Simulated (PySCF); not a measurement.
AlNH₄: frequency calculation

AlNH₄, computed with RKS PBE0-D4/def2-TZVP, density fitting (PySCF 2.14.0).

The geometry comes from this level: PBE0-D4/def2-TZVP.

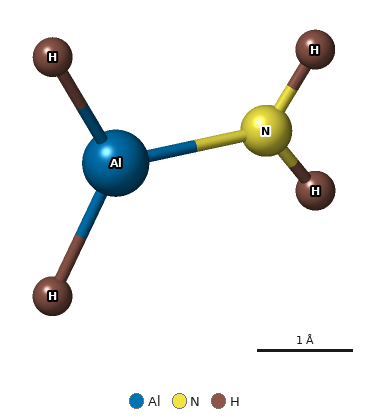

**Figure 1.** The structure (ball-and-stick view, seen at a tilt). Sticks mark near contacts. Bond lengths as drawn: Al–H 1.58 Å, Al–N 1.77 Å and H–N 1.01 Å.

Results in brief

- outcome: converged
- total energy: −8148.5909 eV
- hardware: 4 threads of Arm Neoverse V1, 23 GiB of memory available, shared host
- wall time: 44 s (CPU time 2.4 min)
- peak memory: 1.2 GiB

The input
```python
import json, numpy as np
from pyscf import gto, scf, dft, mp, cc
EV, BOHR = 27.211386245988, 0.529177210903
mol = gto.M(atom="""
Al -0.617160 -0.550263 0.219637
N -0.694934 0.908419 -0.773367
H -0.333400 -1.927837 -0.507898
H -0.836869 -0.395500 1.780229
H -0.571429 0.933754 -1.772723
H -0.867828 1.835726 -0.420117
""", basis="def2-tzvp", charge=0, spin=0, max_memory=7225, verbose=0)
def mean_field(mol, dm=None):
    mf = dft.RKS(mol, xc="pbe0").density_fit()
    mf.conv_tol = 1e-9; mf.grids.level = 4
    mf.kernel(dm0=dm)
    if not mf.converged: mf = mf.newton().run(mf.mo_coeff, mf.mo_occ)
    assert mf.converged
    return mf
def d4(mol):
    from pyscf.dispersion.dftd4 import DFTD4Dispersion
    real = gto.M(atom=[(mol.atom_pure_symbol(i), mol.atom_coord(i)) for i in range(6)], unit='B', charge=mol.charge, spin=None, basis='def2-svp', verbose=0)
    r = DFTD4Dispersion(real, xc="pbe0", atm=True).get_dispersion(grad=True); return r["energy"], r["gradient"]
def energy_and_gradient(mol, dm=None):
    mf = mean_field(mol, dm); e, g = d4(mol)
    return mf, (mf.e_tot + e) * EV, (mf.nuc_grad_method().kernel()[:6] + g) * EV / BOHR
out = {}
from pyscf.hessian import thermo
mf = mean_field(mol); n = mol.natm; h = mf.Hessian().kernel(); x0 = mol.atom_coords()
for i in range(n):
    for a in range(3):
        g = []
        for s in (1, -1):
            x = x0.copy(); x[i, a] += s * 0.005; g.append(d4(mol.set_geom_(x, unit='B', inplace=False))[1])
        h[i, :, a, :] += (g[0] - g[1]) / 0.01
for i in range(n): h[i, i] -= h[i].sum(0)  # translational sum rule: the analytic Hessian lacks the grid's response
w = thermo.harmonic_analysis(mol, h, imaginary_freq=False)['freq_wavenumber']; r = w[w > 0] * 1.239842e-4; T = [298.15, 498.15, 698.15, 898.15]
print("Vibrations: " + " ".join(f"{a:.2f}" for a in w) + f" cm⁻¹, zero-point energy {r.sum() / 2:.6f} eV")
A = [r.sum() / 2 + 8.617333e-5 * t * np.log(1 - np.exp(-r / 8.617333e-5 / t)).sum() for t in T]
out.update(energy=(mf.e_tot + d4(mol)[0]) * EV, converged=True, hessian=(h.transpose(0, 2, 1, 3).reshape(3 * n, -1) * EV / BOHR**2).round(5).tolist(), temperatures=T, free_energy=A)
out['s2'] = mf.spin_square()[0]; out['nelec'] = mol.nelec
print(f"Total energy {out['energy']:.6f} eV, <S^2> {out['s2']:.4f}")
json.dump(out, open("out.json", "w"), default=float)
```

Launched with:
```bash
OMP_NUM_THREADS=4 python run.py
```

The program's output
```
Vibrations: 423.51 443.34 494.65 606.38 735.62 751.98 833.83 1568.62 1933.12 1938.04 3606.19 3697.30 cm⁻¹, zero-point energy 1.055885 eV
Total energy -8148.590927 eV, <S^2> 0.0000
```

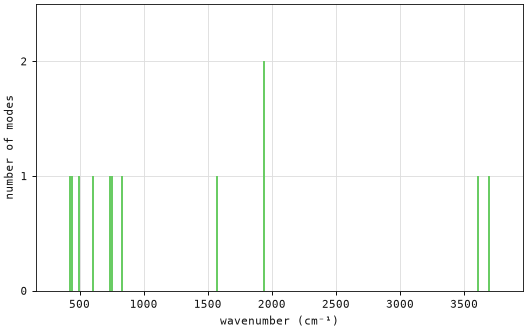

**Figure 2.** Harmonic vibrational wavenumbers from the force constants; neighbouring modes closer than 15 cm⁻¹ are counted in one stick. 12 modes from 424 to 3697 cm⁻¹, none imaginary.
